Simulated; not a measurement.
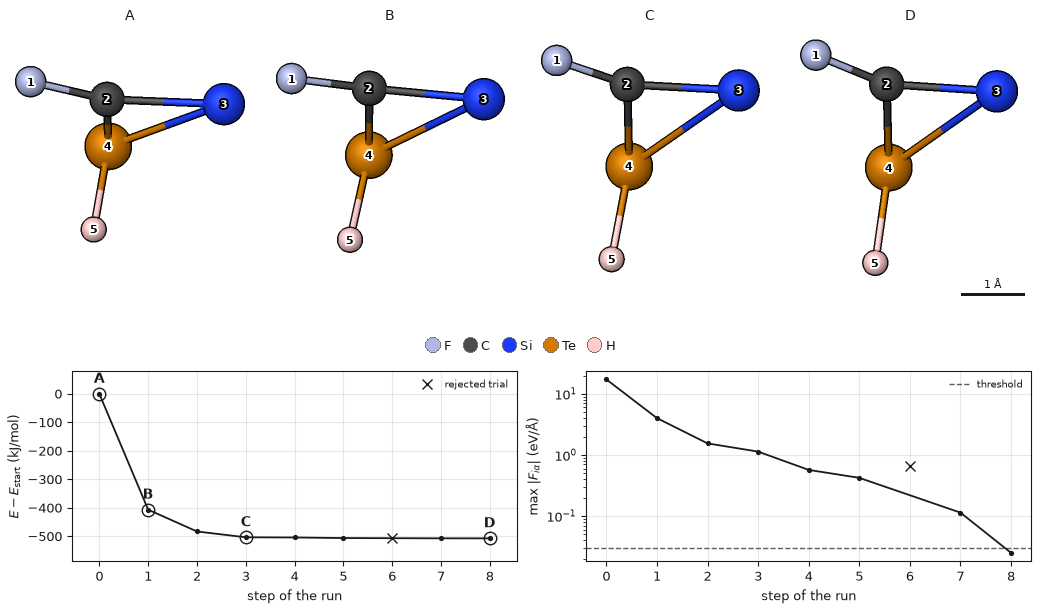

Frames of a relaxation of CHFSiTe, marked on the history of the run. A ball-and-stick model, seen at a tilt.



These are results of RKS PBE-D4/def2-SVP, not measurements.

Input file:
```yaml
crystal:
  periodic: [false, false, false]
  atoms:
    - {symbol: F, position_ang: [-0.040183, -1.581552, 0.606458]}
    - {symbol: C, position_ang: [0.369881, -0.363638, 0.320235]}
    - {symbol: Si, position_ang: [1.547055, 1.004400, -0.122979]}
    - {symbol: Te, position_ang: [-0.833432, 0.749538, 0.374254]}
    - {symbol: H, position_ang: [-1.043321, 0.191252, -1.177967]}
basis:
  gaussian: {orbitals: def2-SVP}
hamiltonian: {xc: pbe, dispersion: d4}
relax: {f_tol: 0.03, max_steps: 250}
```

Launched with:
```bash
dft run in.yaml --threads 2 --pin off --events-out ev --progress --plain --max-ram 4352MiB
```

> Describe the path.

The largest move after the best rigid fit is that of H5, 0.64 Å. Largest moves by element: H 0.64 Å, F 0.49 Å, Te 0.37 Å, C 0.28 Å, Si 0.26 Å. Near-neighbour distances that change, for instance: F1–Te4 2.473 → 3.111 Å, C2–Te4 1.640 → 2.200 Å, Si3–Te4 2.445 → 2.725 Å, C2–Si3 1.858 → 1.756 Å. Bond angles that change, for instance: C2–Te4–H5 80.4° → 100.1°, Si3–Te4–H5 88.2° → 100.8°, C2–Si3–Te4 42.1° → 53.7°. The energy falls by 507.1 kJ/mol in 7 accepted moves (8 points after the start). The largest force component goes from 17 to 0.025 eV/Å. The line search rejected the trial step at point 6 of the run, counted from 0. From step 0 to 1: H5 moves most (0.20 Å), energy −406.4 kJ/mol. From step 1 to 3: H5 moves most (0.39 Å), energy −96.9 kJ/mol. From step 3 to 8: F1 moves most (0.09 Å), energy −3.70 kJ/mol.

```
step  E − E(0), kJ/mol  largest force component, eV/Å      note
   0              0.00                        17.2811          
   1           -406.45                         4.0140          
   2           -482.93                         1.5501          
   3           -503.39                         1.1370          
   4           -504.04                         0.5704          
   5           -506.04                         0.4228          
   6           -505.03                         0.6729  rejected
   7           -507.04                         0.1140          
   8           -507.09                         0.0251
```

The run behind this (5 atoms in its input) took 14 s (wall time) on 2 threads of Arm Neoverse V1. The host was shared, so the time is rough. The program was a development build.
